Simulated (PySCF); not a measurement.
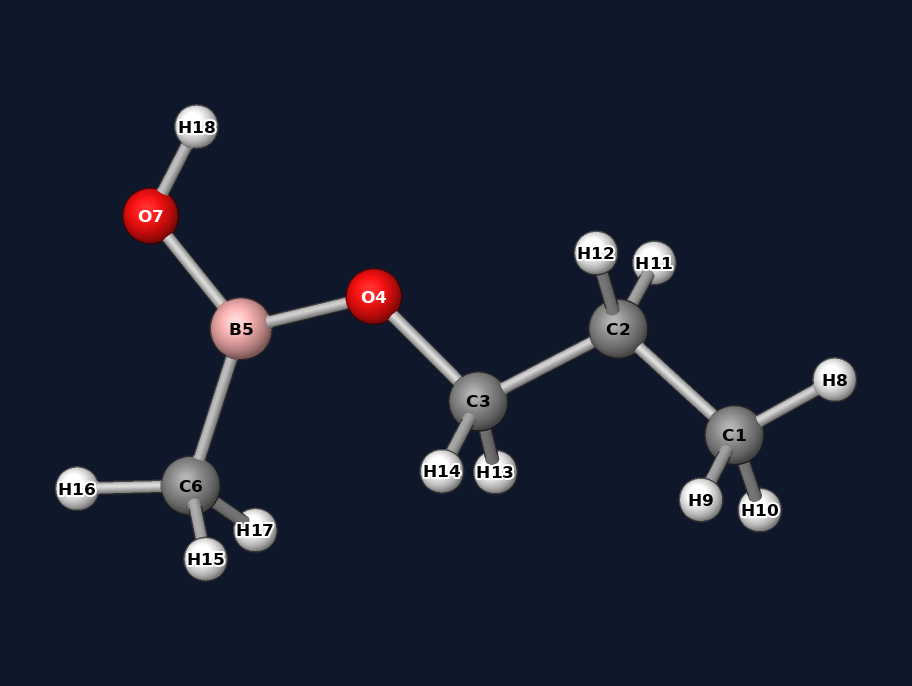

The questions are on isotropic NMR shieldings of the H atoms. The geometry was computed by an optimisation with PBE0-D3(BJ)/def2-SVP. No frequency run is at hand to confirm it as a minimum. Level of theory: GIAO WP04/pcSseg-1 NMR shielding, non-relativistic, gas phase (PySCF 2.14.0).

Give the isotropic NMR shieldings of the H atoms atom by atom.

```csv
atom,σ (ppm)
H8,30.46
H9,30.82
H10,30.83
H11,30.05
H12,30.03
H13,28.23
H14,28.26
H15,31.36
H16,31.16
H17,31.31
H18,27.96
```

Timing: the WP04/pcSseg-1 NMR shielding run behind this (18 atoms in its input) took 17 s on one thread of Arm Neoverse V2, with a peak memory of 0.97 GiB. The host was shared, so the time is rough.
